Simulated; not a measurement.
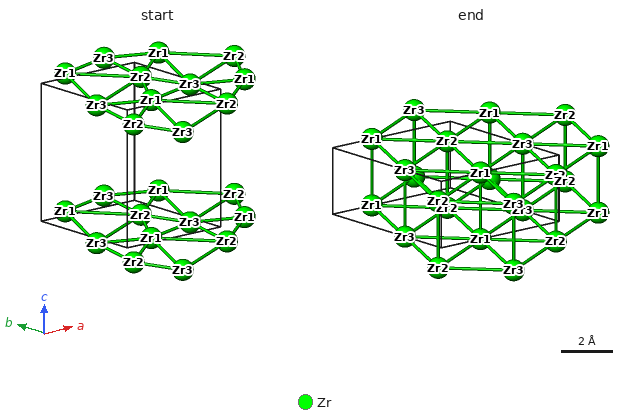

The structure of solid Zr (built on the random type) (coarse preliminary run) before (left) and after (right) a relaxation, at one scale.

Style: ball-and-stick. Shown: the cell of the calculation, from a free direction.

Case: random cell with space group P-6 (No. 174).

Computed with DFT PBE, scalar-relativistic, plane waves, PAW.

Input
```yaml
crystal:
  lattice:
    - [4.1339126802, 0.0, 0.0]
    - [-2.0669563401, 3.580073398, 0.0]
    - [0.0, 0.0, 6.1785603464]
  atoms:
    - { symbol: Zr, position: [0.34663, 0.09663, 0.0] }
    - { symbol: Zr, position: [0.75, 0.65337, 0.0] }
    - { symbol: Zr, position: [0.90337, 0.25, 0.0] }
basis:
  ecutwfc: 420
kpoints:
  mp_grid: { grid: [6, 6, 4] }
hamiltonian:
  xc: pbe
scf:
  occupations: { method: gaussian, width: 0.1 }
  lower_state_search: "off"
output:
  forces: true
  stress: true
  eigenvalues: true
relax:
  adjacent_minimum: "off"
  f_tol: 0.04
  max_steps: 70
  cell: { stress_tol: 0.4 }
```

What changed between the two?

Answer. The energy falls by 5795 meV per atom in 15 accepted moves (17 points after the start). Largest force component: 10 eV/Å at the start, under 0.0001 eV/Å at the end. Pressure: 64.97 GPa at the start and 0.13 GPa at the end. The SCF was repeated twice at an unchanged geometry on a basis and grid sized afresh for the cell, which shifted the energy by 21.0 meV per atom at most. The largest moves relative to the cell, 0.47 Å, are those of Zr1, Zr2 and Zr3. Zr1 goes roughly along −b. The volume changes by −23.2 %, with a = b 4.134 → 5.217 Å (+26.2 %), c 6.179 → 2.980 Å (−51.8 %). Near-neighbour distances that change, for instance: Zr1–Zr1 6.179 → 2.980 Å, Zr1–Zr2 2.059 → 3.012 Å, Zr1–Zr2 (another image) 2.218 → 3.012 Å, Zr1–Zr2 (another image) 3.032 → 3.012 Å. Among the angles between lasting bonds that change: Zr2–Zr1–Zr3 90.2° → 60.0°, Zr2–Zr1–Zr2 150.2° → 120.0°, Zr2–Zr1–Zr3 149.8° → 180.0°. The space group (tolerance 0.01 Å) goes from P-6 (No. 174) to P6/mmm (No. 191). The run took of the order of 80 core-seconds on a shared host.
